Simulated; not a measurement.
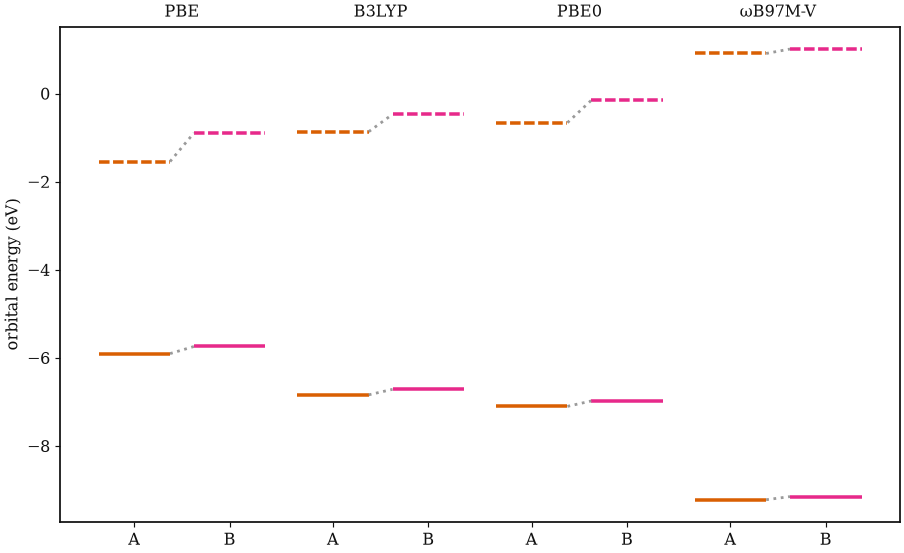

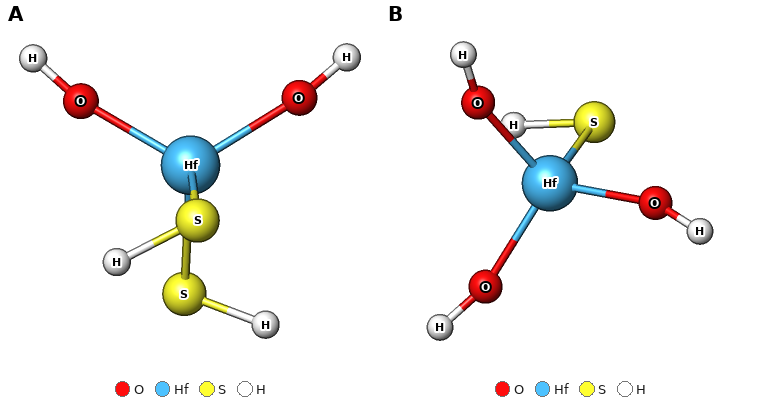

One change: A, HfH₄S₂O₂ (SMILES [OH][Hf]([OH])([SH])[SH]), becomes B, HfH₄SO₃ (SMILES [OH][Hf]([OH])([OH])[SH]). SH on Hf is replaced by OH. HOMO (solid) and LUMO (dashed) computed in def2-TZVPP at PBE0-D4/def2-TZVP geometries, both minima by their frequencies, gas phase. Empty levels above zero depend strongly on the basis.

What does the change do to HOMO and LUMO?

Answer. PBE: the HOMO rises by 0.16 eV, the LUMO rises by 0.65 eV, and the separation goes from 4.36 to 4.85 eV. B3LYP: the HOMO rises by 0.12 eV, the LUMO rises by 0.39 eV, and the separation goes from 5.97 to 6.24 eV. PBE0: the HOMO rises by 0.12 eV, the LUMO rises by 0.51 eV, and the separation goes from 6.44 to 6.83 eV. ωB97M-V: the HOMO rises by 0.07 eV, the LUMO rises by 0.10 eV, and the separation goes from 10.13 to 10.16 eV.

Do the functionals agree on the effect?

Answer. They agree on the direction for both levels; the HOMO shift lies between 0.07 and 0.16 eV and the LUMO shift between 0.10 and 0.65 eV, while the separations themselves differ by up to 5.8 eV between functionals.

Note: core potentials past krypton; spin-orbit coupling is left out, and with Hf it can shift these values.
